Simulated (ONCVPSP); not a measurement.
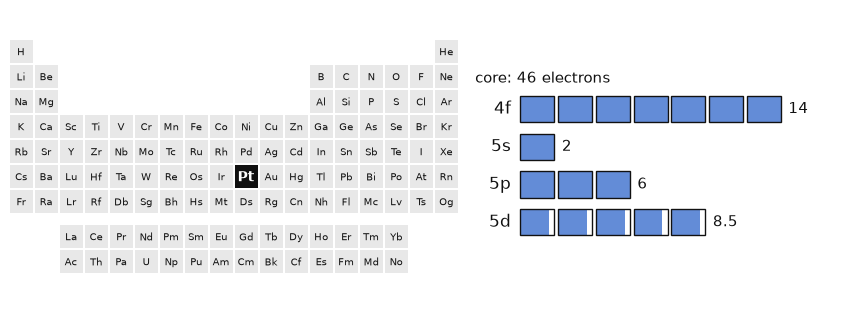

Fig. 1: Left, the place of platinum in the periodic table; right, the valence shells of the reference configuration: a box for each of the 2l + 1 orbitals, shaded by the share of the shell that is filled, with the electron count at the right.

Run report: Pt, pseudopotential generation

- system: platinum (Pt, Z = 78), core [Kr] 4d10, reference valence 4f14 5s2 5p6 5d8.5 (an ion of charge +1.5), valence charge 32.
- method: ONCV potential, PBE, scalar-relativistic, made with ONCVPSP 4.0.1

## Input
```
# ATOM AND REFERENCE CONFIGURATION
# atsym  z   nc   nv     iexc    psfile
  Pt 78.00    9    4        4      upf
#
#   n    l    f
    1    0    2.00
    2    0    2.00
    2    1    6.00
    3    0    2.00
    3    1    6.00
    3    2   10.00
    4    0    2.00
    4    1    6.00
    4    2   10.00
    4    3   14.00
    5    0    2.00
    5    1    6.00
    5    2    8.50
#
# PSEUDOPOTENTIAL AND OPTIMIZATION
# lmax
    3
#
#   l,   rc,      ep,       ncon, nbas, qcut
    0    1.45    0.00    5   10   10.10
    1    1.60    0.00    5    8    7.20
    2    1.75    0.00    5   10    7.20
    3    0.50    0.00    4    8   22.50
#
# LOCAL POTENTIAL
# lloc, lpopt,  rc(5),   dvloc0
    4    5    0.45    3.00
#
# VANDERBILT-KLEINMAN-BYLANDER PROJECTORs
# l, nproj, debl
    0    2    3.70
    1    2    1.50
    2    2    3.70
    3    2    3.00
#
# MODEL CORE CHARGE
# icmod, fcfact, rcfact
    3    4.75    1.25
#
# LOG DERIVATIVE ANALYSIS
# epsh1, epsh2, depsh
   -6.00    5.00    0.04
#
# OUTPUT GRID
# rlmax, drl
    6.00    0.01
#
# TEST CONFIGURATIONS
# ncnf
    4
# nvcnf
#   n    l    f
    5
    4    3   14.00
    5    0    2.00
    5    1    6.00
    5    2    9.00
    6    0    1.00
#
    4
    4    3   14.00
    5    0    2.00
    5    1    6.00
    5    2    9.00
#
    4
    4    3   14.00
    5    0    2.00
    5    1    6.00
    5    2    8.00
#
    4
    4    3   13.00
    5    0    2.00
    5    1    6.00
    5    2   10.00
#
```

Launched with:
```bash
oncvpsp.x < Pt.dat > Pt.out
```

## Output (extracts)
```
ONCVPSP  (Optimized Norm-Conservinng Vanderbilt PSeudopotential)
scalar-relativistic version 4.0.1

#   n    l    f        energy (Ha)
    1    0    2.00    -2.8831196E+03
    2    0    2.00    -5.0691313E+02
    2    1    6.00    -4.3931656E+02
    3    0    2.00    -1.1947437E+02
    3    1    6.00    -9.9793229E+01
    3    2   10.00    -7.8471932E+01
    4    0    2.00    -2.6088382E+01
    4    1    6.00    -1.9635527E+01
    4    2   10.00    -1.1804095E+01
    4    3   14.00    -3.1034248E+00
    5    0    2.00    -4.2699467E+00
    5    1    6.00    -2.5859561E+00
    5    2    8.50    -7.3157991E-01

Reference configufation results
  iterations    23
  all-electron total energy (Ha)   -1.84128639D+04

Begin loop to  construct optimized pseudo wave functions
and semi-local pseudopoentials for all angular momenta

WARNING wellstate: negative energy specified for n= 6 l=  0
WARNING scattering state with energy  0.25000000
WARNING will be used for the first projector

   Wellstate for l =  0  n =  7
     eigenvalue =   0.2500
     asymptotic potential =   0.7500
     half-point radius =  4.1129

Calculating optimized projector #   1

 for l=   0

    Fraction of norm inside rc  0.934754
    Optimizing pswf for qcut=  10.11 a_B^-1,  ecut=  51.10 Ha
    Residual kinetic energy error=  1.16D-06 Ha
 ERROR pspot:  first pseudo wave function has node,          program will stop
 ERROR pspot: try changing psp parameters for this l
```

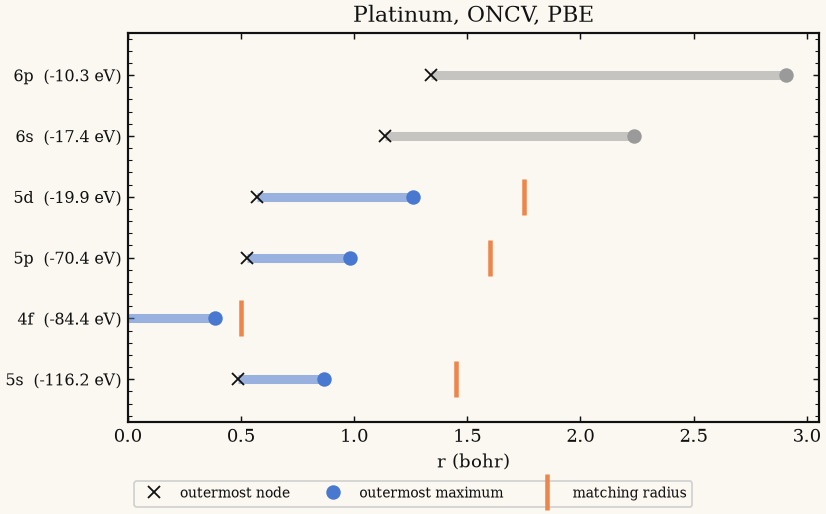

Fig. 2: Outer shells of the all-electron reference atom: each bar runs from the outermost node (or the nucleus) to the outermost maximum of u(r); the tick is the radius chosen for the pseudo-wave. Shells without a tick have no pseudo-wave of their own. Levels, nodes and maxima are from ld1.x, scalar-relativistic.

- Radii against the shells: 5s: 1.45 bohr, outside the maximum; 4f: 0.50 bohr, outside the maximum; 5p: 1.60 bohr, outside the maximum; 5d: 1.75 bohr, outside the maximum.

## What the run reported

- outcome: ended with an error
- hardware: 1 CPU thread, shared host

## What went wrong

The generator stopped with the message “ERROR pspot: first pseudo wave function has node, program will stop”. In words: the optimised pseudo-wave of the first projector has a node, so the radial equation cannot be inverted for a potential. It was at work on the s channel when it stopped.

Run time: the ONCVPSP run behind this lasted 0.3 s of wall time on one thread (processor not recorded).
